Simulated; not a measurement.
Molecular dynamics, with input and output: SiH₆ClOF (part 1 of 5)

SiH₆ClOF, computed with RKS BLYP/def2-SVP.

It belongs to a series of runs on one base structure; here: dynamics from the highest image of the converged band. Figures and captions count atoms from 1; the log counts them from 0 in places.

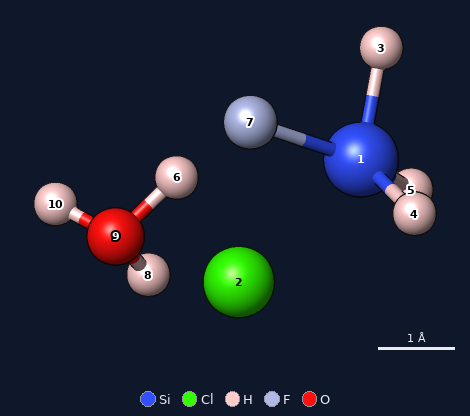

Figure 1. The structure as given in the input (ball-and-stick view, seen at a tilt; atoms are numbered from 1 in the order of the input). Bond lengths as drawn: F–Si 1.87 Å, H–O 0.98 to 1.13 Å and H–Si 1.50 to 1.51 Å.

Input:
```yaml
crystal:
  periodic: [false, false, false]
  atoms:
    - { symbol: Si, position_ang: [-1.391104, 0.337737, 0.527843] }
    - { symbol: Cl, position_ang: [0.291089, 1.575691, -0.752793] }
    - { symbol: H, position_ang: [-2.447734, -0.719955, 0.32965] }
    - { symbol: H, position_ang: [-0.973519, 0.51047, 1.953637] }
    - { symbol: H, position_ang: [-2.187548, 1.562816, 0.154757] }
    - { symbol: H, position_ang: [1.026381, -0.967058, -0.076276] }
    - { symbol: F, position_ang: [-0.211513, -1.067309, 0.170675] }
    - { symbol: H, position_ang: [1.672864, 0.37122, -0.588561] }
    - { symbol: O, position_ang: [2.045569, -0.614614, -0.410278] }
    - { symbol: H, position_ang: [2.175617, -0.988997, -1.308755] }
basis:
  gaussian: { orbitals: def2-SVP }
hamiltonian:
  xc: blyp
md:
  timestep: 0.5
  n_steps: 200
  ensemble: nve
  temperature: 300.0
  initial_velocities: maxwell_boltzmann
  seed: 4695
```

Machine: 2 threads of Intel Xeon (Sapphire Rapids), 16 GiB of memory available, shared host.

Launch command:
```bash
dft run input.yaml --threads 2 --pin off --max-ram 3072MiB --backend cpu --events-out ev --progress --plain --runs-dir out
```

What the program printed:
```
Engine: dft, x86_64-unknown-linux-gnu
Functional definition: BLYP
  parameter beta = 0.0042
  parameter a = 0.04918
  parameter b = 0.132
  parameter c = 0.2533
  parameter d = 0.349
  exchange = b88_x(beta = beta)
  correlation = lyp_c(a = a, b = b, c = c, d = d)
1030 factors; their error is unknown
mean field evaluation 1: about -25246.1603 eV, gradient 5.3e1 eV
mean field evaluation 2: about -25237.6305 eV, gradient 9.0e1 eV
mean field evaluation 4: about -25251.0761 eV, gradient 3.0e0 eV
mean field evaluation 8: about -25251.1082 eV, gradient 1.1e-1 eV
mean field evaluation 16: about -25251.0448 eV, gradient 7.9e-5 eV
mean field -25251.04482356 eV, -927.9587814927 hartree, gradient 1.0e-5 eV, S^2 0.000000; 0 other end points of the search recorded, 0 dependent functions left out
the calculation of the forces begins
reference -25251.04514927 eV, -927.9587934625 hartree; 27, 27 occupied and 67, 67 virtual orbitals, 1030 factors
md step     0: t =     0.00 fs  T =   300.0 K  F+E_penalty+E_count = -25251.04482356 eV  E_kin = 0.310224 eV  conserved = -25250.73459956 eV  (28 SCF iters)
these checks for a lower state are left out or cut short: starts, cluster_reference, orbital_swaps, neighbouring_geometries, increment
1030 factors; their error is unknown
mean field -25251.04157812 eV, -927.9586622250 hartree, gradient 2.0e-5 eV, S^2 0.000000; 0 other end points of the search recorded, 0 dependent functions left out
the calculation of the forces begins
reference -25251.04190372 eV, -927.9586741908 hartree; 27, 27 occupied and 67, 67 virtual orbitals, 1030 factors
md step     1: t =     0.50 fs  T =   296.9 K  F+E_penalty+E_count = -25251.04157812 eV  E_kin = 0.307028 eV  conserved = -25250.73454981 eV  (29 SCF iters)
[... from here on the SCF iterations and repeated set-up lines of each step are left out, up to the last step ...]
md step     2: t =     1.00 fs  T =   288.5 K  F+E_penalty+E_count = -25251.03277704 eV  E_kin = 0.298316 eV  conserved = -25250.73446135 eV  (29 SCF iters)
md step     3: t =     1.50 fs  T =   276.0 K  F+E_penalty+E_count = -25251.01975863 eV  E_kin = 0.285400 eV  conserved = -25250.73435838 eV  (29 SCF iters)
md step     4: t =     2.00 fs  T =   261.0 K  F+E_penalty+E_count = -25251.00412696 eV  E_kin = 0.269864 eV  conserved = -25250.73426264 eV  (30 SCF iters)
md step     5: t =     2.50 fs  T =   244.9 K  F+E_penalty+E_count = -25250.98741775 eV  E_kin = 0.253232 eV  conserved = -25250.73418605 eV  (29 SCF iters)
md step     6: t =     3.00 fs  T =   229.0 K  F+E_penalty+E_count = -25250.97090498 eV  E_kin = 0.236775 eV  conserved = -25250.73412994 eV  (30 SCF iters)
md step     7: t =     3.50 fs  T =   214.2 K  F+E_penalty+E_count = -25250.95555116 eV  E_kin = 0.221459 eV  conserved = -25250.73409239 eV  (30 SCF iters)
md step     8: t =     4.00 fs  T =   201.1 K  F+E_penalty+E_count = -25250.94202359 eV  E_kin = 0.207951 eV  conserved = -25250.73407274 eV  (29 SCF iters)
md step     9: t =     4.50 fs  T =   190.1 K  F+E_penalty+E_count = -25250.93070082 eV  E_kin = 0.196628 eV  conserved = -25250.73407287 eV  (29 SCF iters)
md step    10: t =     5.00 fs  T =   181.4 K  F+E_penalty+E_count = -25250.92163733 eV  E_kin = 0.187541 eV  conserved = -25250.73409631 eV  (30 SCF iters)
md step    11: t =     5.50 fs  T =   174.4 K  F+E_penalty+E_count = -25250.91450714 eV  E_kin = 0.180363 eV  conserved = -25250.73414409 eV  (30 SCF iters)
md step    12: t =     6.00 fs  T =   168.6 K  F+E_penalty+E_count = -25250.90858694 eV  E_kin = 0.174374 eV  conserved = -25250.73421278 eV  (30 SCF iters)
md step    13: t =     6.50 fs  T =   163.0 K  F+E_penalty+E_count = -25250.90282984 eV  E_kin = 0.168541 eV  conserved = -25250.73428902 eV  (30 SCF iters)
md step    14: t =     7.00 fs  T =   156.4 K  F+E_penalty+E_count = -25250.89607323 eV  E_kin = 0.161721 eV  conserved = -25250.73435237 eV  (30 SCF iters)
md step    15: t =     7.50 fs  T =   147.9 K  F+E_penalty+E_count = -25250.88736061 eV  E_kin = 0.152982 eV  conserved = -25250.73437909 eV  (29 SCF iters)
md step    16: t =     8.00 fs  T =   137.3 K  F+E_penalty+E_count = -25250.87630962 eV  E_kin = 0.141959 eV  conserved = -25250.73435098 eV  (30 SCF iters)
md step    17: t =     8.50 fs  T =   124.9 K  F+E_penalty+E_count = -25250.86339117 eV  E_kin = 0.129128 eV  conserved = -25250.73426323 eV  (31 SCF iters)
md step    18: t =     9.00 fs  T =   112.0 K  F+E_penalty+E_count = -25250.84997324 eV  E_kin = 0.115836 eV  conserved = -25250.73413722 eV  (28 SCF iters)
md step    19: t =     9.50 fs  T =   100.6 K  F+E_penalty+E_count = -25250.83800736 eV  E_kin = 0.103996 eV  conserved = -25250.73401179 eV  (30 SCF iters)
md step    20: t =    10.00 fs  T =    92.3 K  F+E_penalty+E_count = -25250.82942641 eV  E_kin = 0.095495 eV  conserved = -25250.73393141 eV  (31 SCF iters)
md step    21: t =    10.50 fs  T =    88.5 K  F+E_penalty+E_count = -25250.82546784 eV  E_kin = 0.091543 eV  conserved = -25250.73392472 eV  (30 SCF iters)
md step    22: t =    11.00 fs  T =    89.2 K  F+E_penalty+E_count = -25250.82623528 eV  E_kin = 0.092244 eV  conserved = -25250.73399082 eV  (31 SCF iters)
md step    23: t =    11.50 fs  T =    93.4 K  F+E_penalty+E_count = -25250.83070355 eV  E_kin = 0.096602 eV  conserved = -25250.73410113 eV  (30 SCF iters)
md step    24: t =    12.00 fs  T =    99.5 K  F+E_penalty+E_count = -25250.83714410 eV  E_kin = 0.102929 eV  conserved = -25250.73421488 eV  (30 SCF iters)
md step    25: t =    12.50 fs  T =   105.8 K  F+E_penalty+E_count = -25250.84374661 eV  E_kin = 0.109449 eV  conserved = -25250.73429729 eV  (30 SCF iters)
md step    26: t =    13.00 fs  T =   111.0 K  F+E_penalty+E_count = -25250.84916167 eV  E_kin = 0.114830 eV  conserved = -25250.73433144 eV  (30 SCF iters)
md step    27: t =    13.50 fs  T =   114.6 K  F+E_penalty+E_count = -25250.85278161 eV  E_kin = 0.118462 eV  conserved = -25250.73431949 eV  (31 SCF iters)
md step    28: t =    14.00 fs  T =   116.5 K  F+E_penalty+E_count = -25250.85472661 eV  E_kin = 0.120450 eV  conserved = -25250.73427686 eV  (31 SCF iters)
md step    29: t =    14.50 fs  T =   117.4 K  F+E_penalty+E_count = -25250.85561649 eV  E_kin = 0.121392 eV  conserved = -25250.73422411 eV  (30 SCF iters)
md step    30: t =    15.00 fs  T =   118.1 K  F+E_penalty+E_count = -25250.85625277 eV  E_kin = 0.122073 eV  conserved = -25250.73417959 eV  (30 SCF iters)
md step    31: t =    15.50 fs  T =   119.1 K  F+E_penalty+E_count = -25250.85732340 eV  E_kin = 0.123168 eV  conserved = -25250.73415589 eV  (30 SCF iters)
md step    32: t =    16.00 fs  T =   120.9 K  F+E_penalty+E_count = -25250.85920001 eV  E_kin = 0.125043 eV  conserved = -25250.73415738 eV  (30 SCF iters)
md step    33: t =    16.50 fs  T =   123.5 K  F+E_penalty+E_count = -25250.86186199 eV  E_kin = 0.127681 eV  conserved = -25250.73418064 eV  (30 SCF iters)
md step    34: t =    17.00 fs  T =   126.4 K  F+E_penalty+E_count = -25250.86494671 eV  E_kin = 0.130731 eV  conserved = -25250.73421618 eV  (31 SCF iters)
md step    35: t =    17.50 fs  T =   129.2 K  F+E_penalty+E_count = -25250.86790106 eV  E_kin = 0.133650 eV  conserved = -25250.73425136 eV  (31 SCF iters)
md step    36: t =    18.00 fs  T =   131.4 K  F+E_penalty+E_count = -25250.87018701 eV  E_kin = 0.135914 eV  conserved = -25250.73427254 eV  (30 SCF iters)
md step    37: t =    18.50 fs  T =   132.7 K  F+E_penalty+E_count = -25250.87148230 eV  E_kin = 0.137210 eV  conserved = -25250.73427247 eV  (28 SCF iters)
md step    38: t =    19.00 fs  T =   133.0 K  F+E_penalty+E_count = -25250.87179812 eV  E_kin = 0.137547 eV  conserved = -25250.73425120 eV  (30 SCF iters)
md step    39: t =    19.50 fs  T =   132.7 K  F+E_penalty+E_count = -25250.87147676 eV  E_kin = 0.137261 eV  conserved = -25250.73421599 eV  (30 SCF iters)
md step    40: t =    20.00 fs  T =   132.4 K  F+E_penalty+E_count = -25250.87107466 eV  E_kin = 0.136896 eV  conserved = -25250.73417846 eV  (30 SCF iters)
md step    41: t =    20.50 fs  T =   132.5 K  F+E_penalty+E_count = -25250.87118816 eV  E_kin = 0.137040 eV  conserved = -25250.73414777 eV  (31 SCF iters)
md step    42: t =    21.00 fs  T =   133.6 K  F+E_penalty+E_count = -25250.87230503 eV  E_kin = 0.138176 eV  conserved = -25250.73412910 eV  (31 SCF iters)
md step    43: t =    21.50 fs  T =   136.0 K  F+E_penalty+E_count = -25250.87472012 eV  E_kin = 0.140596 eV  conserved = -25250.73412397 eV  (30 SCF iters)
md step    44: t =    22.00 fs  T =   139.6 K  F+E_penalty+E_count = -25250.87850829 eV  E_kin = 0.144375 eV  conserved = -25250.73413360 eV  (30 SCF iters)
md step    45: t =    22.50 fs  T =   144.4 K  F+E_penalty+E_count = -25250.88351847 eV  E_kin = 0.149360 eV  conserved = -25250.73415822 eV  (30 SCF iters)
md step    46: t =    23.00 fs  T =   150.1 K  F+E_penalty+E_count = -25250.88938086 eV  E_kin = 0.155187 eV  conserved = -25250.73419417 eV  (30 SCF iters)
md step    47: t =    23.50 fs  T =   156.0 K  F+E_penalty+E_count = -25250.89555075 eV  E_kin = 0.161315 eV  conserved = -25250.73423612 eV  (30 SCF iters)
md step    48: t =    24.00 fs  T =   161.6 K  F+E_penalty+E_count = -25250.90139327 eV  E_kin = 0.167117 eV  conserved = -25250.73427605 eV  (31 SCF iters)
md step    49: t =    24.50 fs  T =   166.3 K  F+E_penalty+E_count = -25250.90630134 eV  E_kin = 0.171995 eV  conserved = -25250.73430639 eV  (30 SCF iters)
md step    50: t =    25.00 fs  T =   169.7 K  F+E_penalty+E_count = -25250.90980672 eV  E_kin = 0.175484 eV  conserved = -25250.73432254 eV  (31 SCF iters)
md step    51: t =    25.50 fs  T =   171.5 K  F+E_penalty+E_count = -25250.91165359 eV  E_kin = 0.177332 eV  conserved = -25250.73432143 eV  (31 SCF iters)
md step    52: t =    26.00 fs  T =   171.7 K  F+E_penalty+E_count = -25250.91184065 eV  E_kin = 0.177538 eV  conserved = -25250.73430315 eV  (31 SCF iters)
md step    53: t =    26.50 fs  T =   170.6 K  F+E_penalty+E_count = -25250.91063825 eV  E_kin = 0.176371 eV  conserved = -25250.73426736 eV  (31 SCF iters)
md step    54: t =    27.00 fs  T =   168.6 K  F+E_penalty+E_count = -25250.90859802 eV  E_kin = 0.174383 eV  conserved = -25250.73421501 eV  (31 SCF iters)
md step    55: t =    27.50 fs  T =   166.7 K  F+E_penalty+E_count = -25250.90653215 eV  E_kin = 0.172380 eV  conserved = -25250.73415166 eV  (30 SCF iters)
md step    56: t =    28.00 fs  T =   165.7 K  F+E_penalty+E_count = -25250.90542036 eV  E_kin = 0.171331 eV  conserved = -25250.73408960 eV  (29 SCF iters)
md step    57: t =    28.50 fs  T =   166.5 K  F+E_penalty+E_count = -25250.90621461 eV  E_kin = 0.172168 eV  conserved = -25250.73404659 eV  (30 SCF iters)
md step    58: t =    29.00 fs  T =   169.7 K  F+E_penalty+E_count = -25250.90956420 eV  E_kin = 0.175524 eV  conserved = -25250.73404029 eV  (30 SCF iters)
md step    59: t =    29.50 fs  T =   175.5 K  F+E_penalty+E_count = -25250.91555024 eV  E_kin = 0.181471 eV  conserved = -25250.73407916 eV  (30 SCF iters)
md step    60: t =    30.00 fs  T =   183.2 K  F+E_penalty+E_count = -25250.92355630 eV  E_kin = 0.189398 eV  conserved = -25250.73415826 eV  (30 SCF iters)
md step    61: t =    30.50 fs  T =   191.6 K  F+E_penalty+E_count = -25250.93235280 eV  E_kin = 0.198093 eV  conserved = -25250.73425941 eV  (30 SCF iters)
md step    62: t =    31.00 fs  T =   199.2 K  F+E_penalty+E_count = -25250.94038124 eV  E_kin = 0.206023 eV  conserved = -25250.73435843 eV  (29 SCF iters)
md step    63: t =    31.50 fs  T =   204.7 K  F+E_penalty+E_count = -25250.94613184 eV  E_kin = 0.211698 eV  conserved = -25250.73443343 eV  (30 SCF iters)
md step    64: t =    32.00 fs  T =   207.0 K  F+E_penalty+E_count = -25250.94848714 eV  E_kin = 0.214018 eV  conserved = -25250.73446932 eV  (31 SCF iters)
md step    65: t =    32.50 fs  T =   205.5 K  F+E_penalty+E_count = -25250.94695382 eV  E_kin = 0.212492 eV  conserved = -25250.73446145 eV  (30 SCF iters)
md step    66: t =    33.00 fs  T =   200.5 K  F+E_penalty+E_count = -25250.94175181 eV  E_kin = 0.207342 eV  conserved = -25250.73440982 eV  (30 SCF iters)
md step    67: t =    33.50 fs  T =   192.9 K  F+E_penalty+E_count = -25250.93378897 eV  E_kin = 0.199467 eV  conserved = -25250.73432189 eV  (30 SCF iters)
md step    68: t =    34.00 fs  T =   184.0 K  F+E_penalty+E_count = -25250.92451829 eV  E_kin = 0.190304 eV  conserved = -25250.73421416 eV  (30 SCF iters)
md step    69: t =    34.50 fs  T =   175.6 K  F+E_penalty+E_count = -25250.91567224 eV  E_kin = 0.181563 eV  conserved = -25250.73410933 eV  (30 SCF iters)
md step    70: t =    35.00 fs  T =   169.1 K  F+E_penalty+E_count = -25250.90889615 eV  E_kin = 0.174862 eV  conserved = -25250.73403397 eV  (30 SCF iters)
md step    71: t =    35.50 fs  T =   165.7 K  F+E_penalty+E_count = -25250.90534736 eV  E_kin = 0.171340 eV  conserved = -25250.73400771 eV  (31 SCF iters)
md step    72: t =    36.00 fs  T =   165.7 K  F+E_penalty+E_count = -25250.90540418 eV  E_kin = 0.171369 eV  conserved = -25250.73403480 eV  (31 SCF iters)
md step    73: t =    36.50 fs  T =   168.8 K  F+E_penalty+E_count = -25250.90861185 eV  E_kin = 0.174511 eV  conserved = -25250.73410076 eV  (29 SCF iters)
md step    74: t =    37.00 fs  T =   173.8 K  F+E_penalty+E_count = -25250.91389840 eV  E_kin = 0.179715 eV  conserved = -25250.73418295 eV  (29 SCF iters)
md step    75: t =    37.50 fs  T =   179.6 K  F+E_penalty+E_count = -25250.91993527 eV  E_kin = 0.185676 eV  conserved = -25250.73425915 eV  (29 SCF iters)
md step    76: t =    38.00 fs  T =   184.9 K  F+E_penalty+E_count = -25250.92547501 eV  E_kin = 0.191157 eV  conserved = -25250.73431783 eV  (28 SCF iters)
md step    77: t =    38.50 fs  T =   188.8 K  F+E_penalty+E_count = -25250.92953972 eV  E_kin = 0.195183 eV  conserved = -25250.73435669 eV  (30 SCF iters)
md step    78: t =    39.00 fs  T =   190.6 K  F+E_penalty+E_count = -25250.93147485 eV  E_kin = 0.197099 eV  conserved = -25250.73437591 eV  (30 SCF iters)
md step    79: t =    39.50 fs  T =   190.1 K  F+E_penalty+E_count = -25250.93096086 eV  E_kin = 0.196587 eV  conserved = -25250.73437339 eV  (30 SCF iters)
md step    80: t =    40.00 fs  T =   187.3 K  F+E_penalty+E_count = -25250.92805222 eV  E_kin = 0.193708 eV  conserved = -25250.73434413 eV  (31 SCF iters)
md step    81: t =    40.50 fs  T =   182.7 K  F+E_penalty+E_count = -25250.92323788 eV  E_kin = 0.188951 eV  conserved = -25250.73428710 eV  (31 SCF iters)
md step    82: t =    41.00 fs  T =   177.2 K  F+E_penalty+E_count = -25250.91744769 eV  E_kin = 0.183240 eV  conserved = -25250.73420798 eV  (30 SCF iters)
md step    83: t =    41.50 fs  T =   172.0 K  F+E_penalty+E_count = -25250.91195082 eV  E_kin = 0.177829 eV  conserved = -25250.73412143 eV  (30 SCF iters)
md step    84: t =    42.00 fs  T =   168.3 K  F+E_penalty+E_count = -25250.90813072 eV  E_kin = 0.174085 eV  conserved = -25250.73404568 eV  (29 SCF iters)
md step    85: t =    42.50 fs  T =   167.5 K  F+E_penalty+E_count = -25250.90719003 eV  E_kin = 0.173191 eV  conserved = -25250.73399945 eV  (31 SCF iters)
md step    86: t =    43.00 fs  T =   170.1 K  F+E_penalty+E_count = -25250.90985120 eV  E_kin = 0.175853 eV  conserved = -25250.73399780 eV  (31 SCF iters)
md step    87: t =    43.50 fs  T =   176.1 K  F+E_penalty+E_count = -25250.91612293 eV  E_kin = 0.182074 eV  conserved = -25250.73404859 eV  (29 SCF iters)
md step    88: t =    44.00 fs  T =   184.7 K  F+E_penalty+E_count = -25250.92518699 eV  E_kin = 0.191037 eV  conserved = -25250.73414960 eV  (30 SCF iters)
md step    89: t =    44.50 fs  T =   194.5 K  F+E_penalty+E_count = -25250.93544628 eV  E_kin = 0.201158 eV  conserved = -25250.73428877 eV  (31 SCF iters)
md step    90: t =    45.00 fs  T =   203.4 K  F+E_penalty+E_count = -25250.94475026 eV  E_kin = 0.210310 eV  conserved = -25250.73444053 eV  (29 SCF iters)
md step    91: t =    45.50 fs  T =   209.1 K  F+E_penalty+E_count = -25250.95081306 eV  E_kin = 0.216244 eV  conserved = -25250.73456860 eV  (30 SCF iters)
md step    92: t =    46.00 fs  T =   210.0 K  F+E_penalty+E_count = -25250.95179112 eV  E_kin = 0.217161 eV  conserved = -25250.73463041 eV  (30 SCF iters)
md step    93: t =    46.50 fs  T =   205.3 K  F+E_penalty+E_count = -25250.94693131 eV  E_kin = 0.212342 eV  conserved = -25250.73458949 eV  (30 SCF iters)
md step    94: t =    47.00 fs  T =   196.0 K  F+E_penalty+E_count = -25250.93708868 eV  E_kin = 0.202651 eV  conserved = -25250.73443777 eV  (30 SCF iters)
md step    95: t =    47.50 fs  T =   184.3 K  F+E_penalty+E_count = -25250.92479093 eV  E_kin = 0.190575 eV  conserved = -25250.73421555 eV  (27 SCF iters)
md step    96: t =    48.00 fs  T =   173.6 K  F+E_penalty+E_count = -25250.91355742 eV  E_kin = 0.179543 eV  conserved = -25250.73401407 eV  (31 SCF iters)
md step    97: t =    48.50 fs  T =   166.9 K  F+E_penalty+E_count = -25250.90650264 eV  E_kin = 0.172569 eV  conserved = -25250.73393332 eV  (30 SCF iters)
md step    98: t =    49.00 fs  T =   165.2 K  F+E_penalty+E_count = -25250.90485830 eV  E_kin = 0.170842 eV  conserved = -25250.73401646 eV  (30 SCF iters)
md step    99: t =    49.50 fs  T =   167.4 K  F+E_penalty+E_count = -25250.90736605 eV  E_kin = 0.173155 eV  conserved = -25250.73421123 eV  (30 SCF iters)
md step   100: t =    50.00 fs  T =   170.8 K  F+E_penalty+E_count = -25250.91105065 eV  E_kin = 0.176643 eV  conserved = -25250.73440717 eV  (30 SCF iters)
md step   101: t =    50.50 fs  T =   172.5 K  F+E_penalty+E_count = -25250.91287800 eV  E_kin = 0.178371 eV  conserved = -25250.73450674 eV  (31 SCF iters)
md step   102: t =    51.00 fs  T =   170.9 K  F+E_penalty+E_count = -25250.91124392 eV  E_kin = 0.176768 eV  conserved = -25250.73447560 eV  (31 SCF iters)
md step   103: t =    51.50 fs  T =   166.5 K  F+E_penalty+E_count = -25250.90653426 eV  E_kin = 0.172191 eV  conserved = -25250.73434344 eV  (31 SCF iters)
md step   104: t =    52.00 fs  T =   161.1 K  F+E_penalty+E_count = -25250.90072312 eV  E_kin = 0.166554 eV  conserved = -25250.73416894 eV  (30 SCF iters)
md step   105: t =    52.50 fs  T =   157.1 K  F+E_penalty+E_count = -25250.89647687 eV  E_kin = 0.162465 eV  conserved = -25250.73401223 eV  (30 SCF iters)
md step   106: t =    53.00 fs  T =   157.0 K  F+E_penalty+E_count = -25250.89623540 eV  E_kin = 0.162323 eV  conserved = -25250.73391274 eV  (30 SCF iters)
md step   107: t =    53.50 fs  T =   162.2 K  F+E_penalty+E_count = -25250.90156581 eV  E_kin = 0.167676 eV  conserved = -25250.73388942 eV  (30 SCF iters)
md step   108: t =    54.00 fs  T =   173.0 K  F+E_penalty+E_count = -25250.91283703 eV  E_kin = 0.178892 eV  conserved = -25250.73394511 eV  (31 SCF iters)
md step   109: t =    54.50 fs  T =   188.7 K  F+E_penalty+E_count = -25250.92915857 eV  E_kin = 0.195086 eV  conserved = -25250.73407267 eV  (31 SCF iters)
md step   110: t =    55.00 fs  T =   207.2 K  F+E_penalty+E_count = -25250.94850244 eV  E_kin = 0.214246 eV  conserved = -25250.73425683 eV  (30 SCF iters)
md step   111: t =    55.50 fs  T =   225.8 K  F+E_penalty+E_count = -25250.96798056 eV  E_kin = 0.233512 eV  conserved = -25250.73446829 eV  (30 SCF iters)
```

Cost: the BLYP/def2-SVP dynamics run behind this (10 atoms in its input) needed 3.6 min of wall time on 2 threads of Intel Xeon Platinum 8488C (Sapphire Rapids). The machine was shared, so the time is rough. The program was a development build.
